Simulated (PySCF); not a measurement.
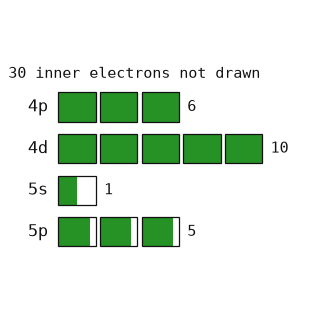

The outer shells of the nominal configuration: a box for each of the 2l + 1 orbitals, shaded by the share of the shell that is filled, with the electron count at the right.

**Atomic calculation for Te**

- system: Te, configuration 1s2 2s2 2p6 3s2 3p6 3d10 4s2 4p6 4d10 5s1 5p5, multiplicity 3.
- method: unrestricted r2SCAN, aug-cc-pVTZ-PP with ECP28, scalar-relativistic core potential (PySCF)

## The input
```python
from pyscf import gto, scf, dft, mp, cc
import basis_set_exchange as bse
txt = bse.get_basis("aug-cc-pVTZ-PP", elements=["Te"], fmt="nwchem", header=False)
cut = txt.index("\nECP")
mol = gto.M(atom="Te 0 0 0", charge=0, spin=2, symmetry="D2h",
            basis=gto.basis.parse(txt[:cut]),
            ecp={"Te": gto.basis.parse_ecp(txt[cut:])})
mf = dft.UKS(mol, xc="R2SCAN")
mf.irrep_nelec = {'Ag': (4, 3), 'B1g': (1, 1), 'B2g': (1, 1), 'B3g': (1, 1), 'B1u': (2, 2), 'B2u': (2, 2), 'B3u': (2, 1)}
mf.kernel()
```

The script is an equivalent of what the driver set up; the driver started from orbitals of its own, so the log can be shorter than this script's would be, and it computed the properties (radii, ⟨L²⟩, response) afterwards. It held the occupations shell by shell, which the script's counts by irreducible representation don't always enforce.

Hardware: 1 CPU thread, shared host.

The run was one of a batch that the task file lists, launched with:
```bash
OMP_NUM_THREADS=1 python <driver script> TASK.json OUT
```

## Log (extracts)
```
damping factor = 0
level_shift factor = 0
DIIS = <class 'pyscf.scf.diis.CDIIS'>
diis_start_cycle = 1
diis_space = 10
diis_damp = 0
SCF conv_tol = 1e-09
SCF conv_tol_grad = None
number electrons alpha = 13  beta = 11
XC functionals = R2SCAN
    J. W. Furness, A. D. Kaplan, J. Ning, J. P. Perdew, and J. Sun.,  J. Phys. Chem. Lett. 11, 8208-8215 (2020)
    J. W. Furness, A. D. Kaplan, J. Ning, J. P. Perdew, and J. Sun.,  J. Phys. Chem. Lett. 11, 9248-9248 (2020)
    J. W. Furness, A. D. Kaplan, J. Ning, J. P. Perdew, and J. Sun.,  J. Phys. Chem. Lett. 11, 8208-8215 (2020)
    J. W. Furness, A. D. Kaplan, J. Ning, J. P. Perdew, and J. Sun.,  J. Phys. Chem. Lett. 11, 9248-9248 (2020)
cycle= 1 E= -267.744552898932  delta_E= -0.00898  |g|= 0.0199  |ddm|= 0.387
cycle= 2 E= -267.744933700575  delta_E= -0.000381  |g|= 0.0118  |ddm|= 0.12
cycle= 3 E= -267.745006986762  delta_E= -7.33e-05  |g|= 0.00386  |ddm|= 0.0311
cycle= 4 E= -267.745014356033  delta_E= -7.37e-06  |g|= 0.000663  |ddm|= 0.0107
cycle= 5 E= -267.74501519355  delta_E= -8.38e-07  |g|= 5.07e-05  |ddm|= 0.00643
cycle= 6 E= -267.745015198664  delta_E= -5.11e-09  |g|= 8.24e-06  |ddm|= 0.000434
cycle= 7 E= -267.745015198765  delta_E= -1.01e-10  |g|= 7.86e-07  |ddm|= 5.26e-05
converged SCF energy = -267.745015198765  <S^2> = 2.0155484  2S+1 = 3.0103478
```

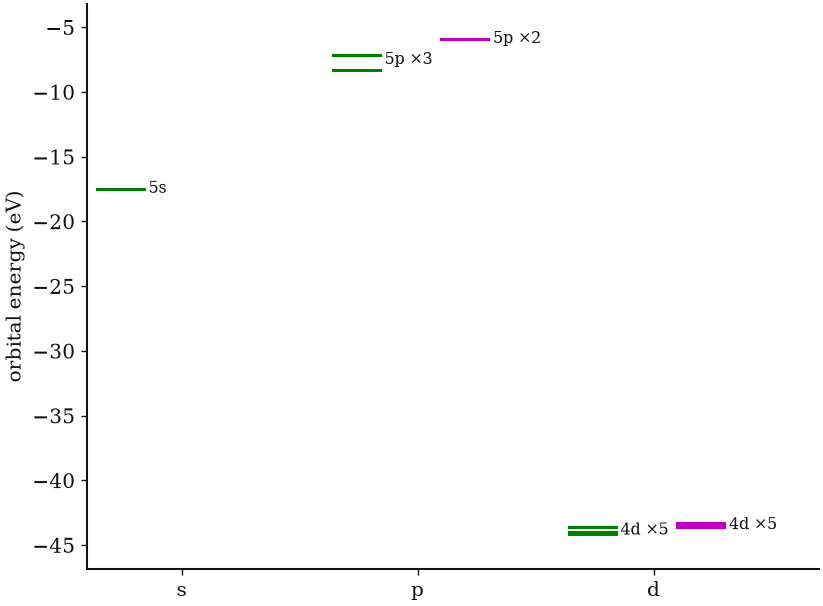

Orbital energies of the mean field, from the top down to −44.1 eV, by angular momentum, α spin at the left of each column and β at the right; ×n counts the orbitals under one label. Empty levels that the record names by l alone aren't drawn. The highest filled orbital is 5p β at −5.89 eV, the lowest empty one s β at −14.9 eV.

## Key numbers

```tsv
quantity	value
outcome	converged
total energy (valence electrons, under a core potential)	−267.745015 hartree
⟨S²⟩	2.016
⟨L²⟩	2.03
SCF iterations	7
CPU time	2.8 s (integrals apart)
```

## Notes

The driver held the occupations shell by shell, and empty s levels lie below the filled 5p. This is not the ground configuration of the species.
